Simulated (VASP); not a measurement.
**Run report: SnBrCl3, geometry relaxation (part 1 of 5)**

- system: SnBrCl3 (R3m, 5 atoms in the cell)
- method: Kohn-Sham DFT of a periodic cell, PBE, VASP PAW PBE potentials, recommended, no spin polarisation (VASP 6.6.1)

The structure was built on a prototype by a generator; it need not be a known phase.

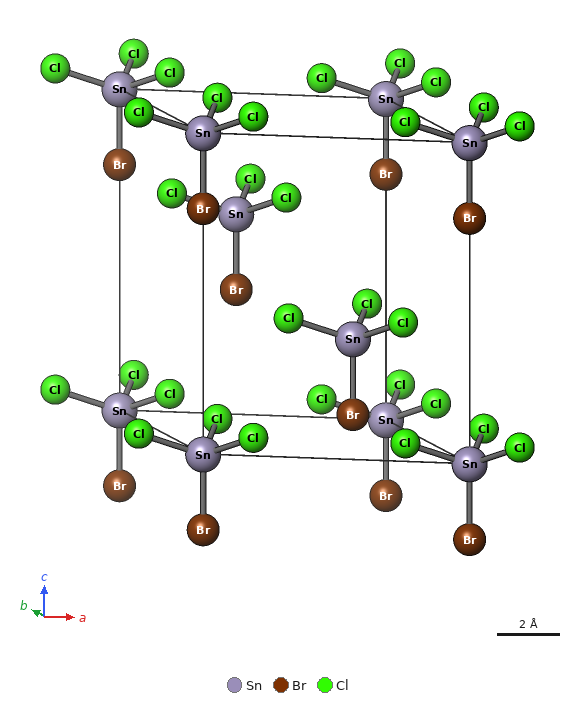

**Figure 1.** The input geometry (ball-and-stick view of the cell 3 times as large as that of the calculation, set on its symmetry axes, seen slightly off an axis). An atom can appear more than once, as a periodic image. Near neighbours in the periodic cell (some may lie outside the picture): Sn has 1 Br at 2.46 Å and 3 Cl at 2.32 Å; Br has 1 Sn at 2.46 Å; Cl has 1 Sn at 2.32 Å.

### INCAR
```
SYSTEM = SnBrCl3
ALGO     = Normal         ! electronic algorithm
EDIFF    = 1E-7           ! SCF threshold, eV
EDIFFG   = -0.005         ! ionic threshold
ENCUT    = 520            ! plane-wave cutoff, eV
GGA      = PE             ! functional
IBRION   = 2              ! ionic algorithm
ISIF     = 3              ! what is computed and relaxed
ISMEAR   = 0              ! smearing method
KPAR     = 2            
LASPH    = .TRUE.         ! aspherical terms in the spheres
LCHARG   = .FALSE.        ! write CHGCAR
LREAL    = .FALSE.        ! projectors in reciprocal space
LWAVE    = .FALSE.        ! write WAVECAR
NELM     = 120            ! most SCF steps
NSW      = 60             ! ionic steps
POTIM    = 0.3            ! step
PREC     = Accurate       ! precision mode
SIGMA    = 0.03           ! smearing width, eV
```

### KPOINTS
```
k-points
0
G
  4 4 4
  0 0 0
```

### POSCAR
```
SnBrCl3                                 
1.0
    4.3979248123      2.5391430733      3.5067492059
   -4.3979248123      2.5391430733      3.5067492059
    0.0000000000     -5.0782861466      3.5067492059
  Sn              Br              Cl            
     1     1     3
Direct
     0.9981856369861059    0.9981856369861059    0.9981856369861059
     0.7639531273159428    0.7639531273159428    0.7639531273159428
     0.2173512168935537    0.7881067919109638    0.2173512168934359
     0.2173512168934359    0.2173512168934359    0.7881067919110817
     0.7881067919109637    0.2173512168935537    0.2173512168934359
```

Run as:
```bash
cat potpaw_PBE.64/Sn_d/POTCAR potpaw_PBE.64/Br/POTCAR potpaw_PBE.64/Cl/POTCAR > POTCAR
mpirun -np 2 vasp_std > vasp.out
```

### OSZICAR
```
N       E                     dE             d eps       ncg     rms          rms(c)
DAV:   1     0.380250138397E+03    0.38025E+03   -0.17779E+04   650   0.149E+03
DAV:   2     0.347853984620E+02   -0.34546E+03   -0.33937E+03   807   0.323E+02
DAV:   3    -0.147251204828E+02   -0.49511E+02   -0.49357E+02   765   0.143E+02
DAV:   4    -0.162496667809E+02   -0.15245E+01   -0.15209E+01   777   0.313E+01
DAV:   5    -0.163052568003E+02   -0.55590E-01   -0.55495E-01   899   0.553E+00    0.906E+00
DAV:   6    -0.154531487714E+02    0.85211E+00   -0.13220E+00  1007   0.164E+01    0.669E+00
DAV:   7    -0.153677867917E+02    0.85362E-01   -0.52026E-01   954   0.585E+00    0.222E+00
DAV:   8    -0.153655430664E+02    0.22437E-02   -0.61371E-02   960   0.246E+00    0.642E-01
DAV:   9    -0.153664091223E+02   -0.86606E-03   -0.64710E-03   903   0.750E-01    0.163E-01
DAV:  10    -0.153666868902E+02   -0.27777E-03   -0.63947E-04   840   0.156E-01    0.984E-02
DAV:  11    -0.153668913288E+02   -0.20444E-03   -0.18575E-04   716   0.886E-02    0.295E-02
DAV:  12    -0.153668987708E+02   -0.74421E-05   -0.24375E-05  1076   0.478E-02    0.182E-02
DAV:  13    -0.153669009355E+02   -0.21647E-05   -0.12832E-05   802   0.332E-02    0.401E-03
DAV:  14    -0.153669009563E+02   -0.20733E-07   -0.11003E-06   836   0.813E-03    0.340E-03
DAV:  15    -0.153669010417E+02   -0.85418E-07   -0.24470E-07   633   0.347E-03
   1 F= -.15366901E+02 E0= -.15366901E+02  d E =-.153669E+02
       N       E                     dE             d eps       ncg     rms          rms(c)
DAV:   1    -0.153669068545E+02   -0.58983E-05   -0.43465E-04   662   0.132E-01    0.160E-02
DAV:   2    -0.153669078241E+02   -0.96958E-06   -0.26904E-05   770   0.373E-02    0.531E-03
DAV:   3    -0.153669075127E+02    0.31143E-06   -0.10598E-06   909   0.808E-03    0.316E-03
DAV:   4    -0.153669075678E+02   -0.55165E-07   -0.30326E-07   460   0.566E-03
   2 F= -.15366908E+02 E0= -.15366908E+02  d E =-.652615E-05
       N       E                     dE             d eps       ncg     rms          rms(c)
DAV:   1    -0.153669106910E+02   -0.31783E-05   -0.17880E-03   663   0.268E-01    0.329E-02
DAV:   2    -0.153669145531E+02   -0.38621E-05   -0.10977E-04   760   0.751E-02    0.107E-02
DAV:   3    -0.153669130982E+02    0.14549E-05   -0.44828E-06   908   0.164E-02    0.621E-03
DAV:   4    -0.153669129399E+02    0.15831E-06   -0.13754E-06   970   0.113E-02    0.194E-03
DAV:   5    -0.153669132472E+02   -0.30731E-06   -0.11554E-07   329   0.416E-03    0.101E-03
DAV:   6    -0.153669133890E+02   -0.14184E-06   -0.69281E-08   325   0.253E-03    0.864E-04
DAV:   7    -0.153669134391E+02   -0.50017E-07   -0.13751E-08   325   0.133E-03
   3 F= -.15366913E+02 E0= -.15366913E+02  d E =-.123974E-04
       N       E                     dE             d eps       ncg     rms          rms(c)
DAV:   1    -0.153669170765E+02   -0.36875E-05   -0.11805E-04   777   0.744E-02    0.666E-03
DAV:   2    -0.153669170454E+02    0.31088E-07   -0.62142E-06   775   0.191E-02    0.289E-03
DAV:   3    -0.153669168248E+02    0.22058E-06   -0.38167E-07   746   0.620E-03    0.164E-03
DAV:   4    -0.153669166340E+02    0.19083E-06   -0.12859E-07   361   0.399E-03    0.659E-04
DAV:   5    -0.153669165194E+02    0.11455E-06   -0.60512E-08   325   0.223E-03    0.230E-04
DAV:   6    -0.153669165045E+02    0.14916E-07   -0.12621E-08   325   0.123E-03
   4 F= -.15366917E+02 E0= -.15366917E+02  d E =-.306548E-05
       N       E                     dE             d eps       ncg     rms          rms(c)
DAV:   1    -0.153669306557E+02   -0.14136E-04   -0.10588E-03   778   0.224E-01    0.200E-02
DAV:   2    -0.153669286715E+02    0.19843E-05   -0.56327E-05   774   0.574E-02    0.859E-03
DAV:   3    -0.153669267473E+02    0.19241E-05   -0.35187E-06   820   0.187E-02    0.489E-03
DAV:   4    -0.153669258902E+02    0.85715E-06   -0.14302E-06  1041   0.117E-02    0.212E-03
DAV:   5    -0.153669254931E+02    0.39706E-06   -0.13849E-07   357   0.302E-03    0.598E-04
DAV:   6    -0.153669254825E+02    0.10613E-07   -0.33034E-08   325   0.188E-03
   5 F= -.15366925E+02 E0= -.15366925E+02  d E =-.120434E-04
       N       E                     dE             d eps       ncg     rms          rms(c)
DAV:   1    -0.153669635372E+02   -0.38044E-04   -0.42340E-03   777   0.448E-01    0.399E-02
DAV:   2    -0.153669538221E+02    0.97152E-05   -0.22438E-04   774   0.114E-01    0.172E-02
DAV:   3    -0.153669461503E+02    0.76718E-05   -0.14047E-05   819   0.374E-02    0.977E-03
DAV:   4    -0.153669435073E+02    0.26431E-05   -0.57161E-06  1042   0.234E-02    0.424E-03
DAV:   5    -0.153669427010E+02    0.80621E-06   -0.68771E-07   833   0.603E-03    0.140E-03
DAV:   6    -0.153669426813E+02    0.19729E-07   -0.34251E-08   335   0.168E-03
   6 F= -.15366943E+02 E0= -.15366943E+02  d E =-.292423E-04
       N       E                     dE             d eps       ncg     rms          rms(c)
DAV:   1    -0.153670574878E+02   -0.11479E-03   -0.16924E-02   777   0.897E-01    0.797E-02
DAV:   2    -0.153670153153E+02    0.42173E-04   -0.89697E-04   774   0.229E-01    0.344E-02
DAV:   3    -0.153669847300E+02    0.30585E-04   -0.56166E-05   819   0.747E-02    0.195E-02
DAV:   4    -0.153669757543E+02    0.89758E-05   -0.22808E-05  1042   0.467E-02    0.848E-03
DAV:   5    -0.153669740698E+02    0.16845E-05   -0.27520E-06   906   0.120E-02    0.283E-03
DAV:   6    -0.153669740241E+02    0.45682E-07   -0.13633E-07   548   0.327E-03
   7 F= -.15366974E+02 E0= -.15366974E+02  d E =-.605851E-04
       N       E                     dE             d eps       ncg     rms          rms(c)
DAV:   1    -0.153673487320E+02   -0.37466E-03   -0.67693E-02   777   0.180E+00    0.159E-01
DAV:   2    -0.153671737570E+02    0.17497E-03   -0.35836E-03   774   0.458E-01    0.687E-02
DAV:   3    -0.153670515650E+02    0.12219E-03   -0.22480E-04   819   0.149E-01    0.390E-02
DAV:   4    -0.153670188602E+02    0.32705E-04   -0.91058E-05  1050   0.933E-02    0.170E-02
DAV:   5    -0.153670151957E+02    0.36645E-05   -0.10987E-05   921   0.240E-02    0.571E-03
DAV:   6    -0.153670150797E+02    0.11596E-06   -0.61490E-07   868   0.646E-03    0.295E-03
DAV:   7    -0.153670150010E+02    0.78725E-07   -0.95531E-08   498   0.253E-03
   8 F= -.15367015E+02 E0= -.15367015E+02  d E =-.101562E-03
       N       E                     dE             d eps       ncg     rms          rms(c)
DAV:   1    -0.153683932490E+02   -0.13782E-02   -0.27085E-01   776   0.360E+00    0.318E-01
DAV:   2    -0.153676859901E+02    0.70726E-03   -0.14311E-02   774   0.917E-01    0.137E-01
DAV:   3    -0.153671977313E+02    0.48826E-03   -0.89977E-04   818   0.298E-01    0.780E-02
DAV:   4    -0.153670733584E+02    0.12437E-03   -0.36280E-04  1042   0.186E-01    0.340E-02
DAV:   5    -0.153670648129E+02    0.85456E-05   -0.43652E-05   929   0.479E-02    0.112E-02
DAV:   6    -0.153670644663E+02    0.34659E-06   -0.24684E-06   908   0.128E-02    0.577E-03
DAV:   7    -0.153670643088E+02    0.15748E-06   -0.40658E-07   705   0.490E-03    0.173E-03
DAV:   8    -0.153670643541E+02   -0.45322E-07   -0.82169E-08   466   0.253E-03
   9 F= -.15367064E+02 E0= -.15367064E+02  d E =-.150915E-03
       N       E                     dE             d eps       ncg     rms          rms(c)
DAV:   1    -0.153672146392E+02   -0.15033E-03   -0.58179E-03   863   0.692E-01    0.674E-02
DAV:   2    -0.153671258237E+02    0.88816E-04   -0.31917E-04   871   0.180E-01    0.282E-02
DAV:   3    -0.153670980877E+02    0.27736E-04   -0.75623E-05   871   0.938E-02    0.131E-02
DAV:   4    -0.153670948353E+02    0.32525E-05   -0.54196E-06   951   0.190E-02    0.677E-03
DAV:   5    -0.153670929093E+02    0.19259E-05   -0.78912E-07   938   0.120E-02    0.149E-03
DAV:   6    -0.153670927141E+02    0.19520E-06   -0.17099E-07   475   0.411E-03    0.643E-04
DAV:   7    -0.153670926651E+02    0.48984E-07   -0.16003E-08   326   0.120E-03
  10 F= -.15367093E+02 E0= -.15367093E+02  d E =-.283110E-04
       N       E                     dE             d eps       ncg     rms          rms(c)
DAV:   1    -0.153682241802E+02   -0.11315E-02   -0.52365E-02   863   0.208E+00    0.202E-01
DAV:   2    -0.153674066506E+02    0.81753E-03   -0.28687E-03   871   0.540E-01    0.845E-02
DAV:   3    -0.153671586443E+02    0.24801E-03   -0.68240E-04   871   0.281E-01    0.392E-02
DAV:   4    -0.153671410603E+02    0.17584E-04   -0.48707E-05   949   0.570E-02    0.204E-02
DAV:   5    -0.153671326807E+02    0.83796E-05   -0.74735E-06  1043   0.361E-02    0.467E-03
DAV:   6    -0.153671321307E+02    0.55001E-06   -0.12830E-06   770   0.113E-02    0.167E-03
DAV:   7    -0.153671320027E+02    0.12791E-06   -0.62501E-08   441   0.215E-03    0.685E-04
DAV:   8    -0.153671319801E+02    0.22679E-07   -0.20079E-08   334   0.179E-03
  11 F= -.15367132E+02 E0= -.15367132E+02  d E =-.676259E-04
       N       E                     dE             d eps       ncg     rms          rms(c)
DAV:   1    -0.153671968756E+02   -0.64873E-04   -0.37072E-03   661   0.434E-01    0.422E-02
DAV:   2    -0.153671709262E+02    0.25949E-04   -0.21039E-04   765   0.122E-01    0.207E-02
DAV:   3    -0.153671566898E+02    0.14236E-04   -0.31071E-05   901   0.550E-02    0.880E-03
DAV:   4    -0.153671545785E+02    0.21113E-05   -0.54845E-06   947   0.187E-02    0.451E-03
DAV:   5    -0.153671538526E+02    0.72590E-06   -0.42460E-07   699   0.538E-03    0.942E-04
DAV:   6    -0.153671537847E+02    0.67917E-07   -0.54441E-08   325   0.197E-03
  12 F= -.15367154E+02 E0= -.15367154E+02  d E =-.218046E-04
       N       E                     dE             d eps       ncg     rms          rms(c)
DAV:   1    -0.153676004072E+02   -0.44655E-03   -0.33368E-02   662   0.130E+00    0.126E-01
DAV:   2    -0.153673581615E+02    0.24225E-03   -0.18889E-03   765   0.367E-01    0.620E-02
DAV:   3    -0.153672303963E+02    0.12777E-03   -0.27953E-04   902   0.165E-01    0.264E-02
DAV:   4    -0.153672164413E+02    0.13955E-04   -0.49302E-05   948   0.561E-02    0.135E-02
DAV:   5    -0.153672137666E+02    0.26747E-05   -0.38679E-06   923   0.161E-02    0.294E-03
DAV:   6    -0.153672135989E+02    0.16772E-06   -0.53227E-07   638   0.550E-03    0.165E-03
DAV:   7    -0.153672134742E+02    0.12471E-06   -0.80341E-08   419   0.227E-03    0.401E-04
DAV:   8    -0.153672134891E+02   -0.14908E-07   -0.15065E-08   325   0.116E-03
  13 F= -.15367213E+02 E0= -.15367213E+02  d E =-.815090E-04
       N       E                     dE             d eps       ncg     rms          rms(c)
DAV:   1    -0.153689026218E+02   -0.16891E-02   -0.13339E-01   662   0.261E+00    0.252E-01
DAV:   2    -0.153679270439E+02    0.97558E-03   -0.75450E-03   765   0.734E-01    0.124E-01
DAV:   3    -0.153674161597E+02    0.51088E-03   -0.11182E-03   902   0.330E-01    0.526E-02
DAV:   4    -0.153673657043E+02    0.50455E-04   -0.19740E-04   940   0.112E-01    0.271E-02
DAV:   5    -0.153673588694E+02    0.68349E-05   -0.15593E-05   916   0.324E-02    0.587E-03
DAV:   6    -0.153673586218E+02    0.24755E-06   -0.21411E-06   817   0.109E-02    0.319E-03
DAV:   7    -0.153673584279E+02    0.19391E-06   -0.28430E-07   578   0.434E-03    0.915E-04
DAV:   8    -0.153673584768E+02   -0.48844E-07   -0.46719E-08   447   0.215E-03
  14 F= -.15367358E+02 E0= -.15367358E+02  d E =-.226497E-03
       N       E                     dE             d eps       ncg     rms          rms(c)
DAV:   1    -0.153735915482E+02   -0.62331E-02   -0.53274E-01   662   0.522E+00    0.502E-01
DAV:   2    -0.153696990067E+02    0.38925E-02   -0.30069E-02   764   0.146E+00    0.248E-01
DAV:   3    -0.153676590867E+02    0.20399E-02   -0.44492E-03   902   0.657E-01    0.105E-01
DAV:   4    -0.153674704480E+02    0.18864E-03   -0.78968E-04   931   0.223E-01    0.545E-02
DAV:   5    -0.153674509218E+02    0.19526E-04   -0.62900E-05   925   0.655E-02    0.116E-02
DAV:   6    -0.153674507996E+02    0.12216E-06   -0.84480E-06   809   0.218E-02    0.631E-03
DAV:   7    -0.153674506921E+02    0.10753E-06   -0.13001E-06   811   0.898E-03    0.185E-03
DAV:   8    -0.153674508404E+02   -0.14832E-06   -0.11016E-07   604   0.286E-03    0.748E-04
DAV:   9    -0.153674509629E+02   -0.12251E-06   -0.50698E-08   417   0.181E-03    0.255E-04
DAV:  10    -0.153674509545E+02    0.84524E-08   -0.73799E-09   325   0.735E-04
  15 F= -.15367451E+02 E0= -.15367451E+02  d E =-.318974E-03
       N       E                     dE             d eps       ncg     rms          rms(c)
DAV:   1    -0.153676503353E+02   -0.19937E-03   -0.12364E-02   654   0.760E-01    0.819E-02
DAV:   2    -0.153675514034E+02    0.98932E-04   -0.64575E-04   870   0.228E-01    0.413E-02
DAV:   3    -0.153674937085E+02    0.57695E-04   -0.97682E-05   868   0.977E-02    0.182E-02
DAV:   4    -0.153674863686E+02    0.73399E-05   -0.23278E-05   930   0.389E-02    0.725E-03
DAV:   5    -0.153674853486E+02    0.10200E-05   -0.21568E-06  1024   0.110E-02    0.263E-03
DAV:   6    -0.153674850562E+02    0.29238E-06   -0.22159E-07   584   0.388E-03    0.889E-04
DAV:   7    -0.153674850017E+02    0.54524E-07   -0.43699E-08   333   0.206E-03
  16 F= -.15367485E+02 E0= -.15367485E+02  d E =-.340472E-04
       N       E                     dE             d eps       ncg     rms          rms(c)
DAV:   1    -0.153684324895E+02   -0.94743E-03   -0.68429E-02   654   0.179E+00    0.192E-01
DAV:   2    -0.153678773320E+02    0.55516E-03   -0.35701E-03   862   0.537E-01    0.972E-02
DAV:   3    -0.153675574487E+02    0.31988E-03   -0.54152E-04   866   0.231E-01    0.427E-02
DAV:   4    -0.153675209379E+02    0.36511E-04   -0.12975E-04   931   0.916E-02    0.171E-02
DAV:   5    -0.153675177088E+02    0.32291E-05   -0.11907E-05  1024   0.259E-02    0.615E-03
DAV:   6    -0.153675171372E+02    0.57163E-06   -0.12959E-06   906   0.904E-03    0.216E-03
DAV:   7    -0.153675170722E+02    0.64975E-07   -0.20915E-07   579   0.422E-03
  17 F= -.15367517E+02 E0= -.15367517E+02  d E =-.661177E-04
       N       E                     dE             d eps       ncg     rms          rms(c)
DAV:   1    -0.153675451425E+02   -0.28005E-04   -0.24719E-03   654   0.341E-01    0.323E-02
DAV:   2    -0.153675345469E+02    0.10596E-04   -0.14238E-04   765   0.975E-02    0.156E-02
DAV:   3    -0.153675269945E+02    0.75524E-05   -0.12150E-05   806   0.363E-02    0.767E-03
DAV:   4    -0.153675250547E+02    0.19398E-05   -0.37814E-06   927   0.180E-02    0.324E-03
DAV:   5    -0.153675245531E+02    0.50162E-06   -0.43691E-07   710   0.523E-03    0.877E-04
DAV:   6    -0.153675245165E+02    0.36659E-07   -0.32888E-08   331   0.148E-03
  18 F= -.15367525E+02 E0= -.15367525E+02  d E =-.744426E-05
       N       E                     dE             d eps       ncg     rms          rms(c)
DAV:   1    -0.153677298770E+02   -0.20532E-03   -0.22293E-02   654   0.102E+00    0.969E-02
DAV:   2    -0.153676287186E+02    0.10116E-03   -0.12831E-03   765   0.293E-01    0.468E-02
DAV:   3    -0.153675611463E+02    0.67572E-04   -0.10933E-04   806   0.109E-01    0.230E-02
DAV:   4    -0.153675473707E+02    0.13776E-04   -0.34054E-05   916   0.541E-02    0.976E-03
DAV:   5    -0.153675457286E+02    0.16422E-05   -0.40057E-06   938   0.157E-02    0.278E-03
DAV:   6    -0.153675456314E+02    0.97124E-07   -0.29331E-07   648   0.403E-03
  19 F= -.15367546E+02 E0= -.15367546E+02  d E =-.285592E-04
       N       E                     dE             d eps       ncg     rms          rms(c)
DAV:   1    -0.153683187254E+02   -0.77300E-03   -0.89118E-02   654   0.205E+00    0.194E-01
DAV:   2    -0.153679082386E+02    0.41049E-03   -0.51243E-03   765   0.586E-01    0.934E-02
DAV:   3    -0.153676383768E+02    0.26986E-03   -0.43791E-04   806   0.218E-01    0.460E-02
DAV:   4    -0.153675872211E+02    0.51156E-04   -0.13605E-04   916   0.108E-01    0.196E-02
DAV:   5    -0.153675835362E+02    0.36850E-05   -0.16009E-05   938   0.313E-02    0.550E-03
DAV:   6    -0.153675833618E+02    0.17436E-06   -0.12149E-06   821   0.797E-03    0.282E-03
DAV:   7    -0.153675832055E+02    0.15628E-06   -0.14110E-07   550   0.317E-03    0.599E-04
DAV:   8    -0.153675832127E+02   -0.71800E-08   -0.35391E-08   335   0.234E-03
  20 F= -.15367583E+02 E0= -.15367583E+02  d E =-.661405E-04
       N       E                     dE             d eps       ncg     rms          rms(c)
DAV:   1    -0.153705716695E+02   -0.29885E-02   -0.35622E-01   654   0.410E+00    0.386E-01
```

The PBE cell relaxation behind this (5 atoms in its input) needed 20 min (wall time) on 2 MPI ranks of AMD EPYC 7R13 (Zen 3). The host was shared with other jobs.
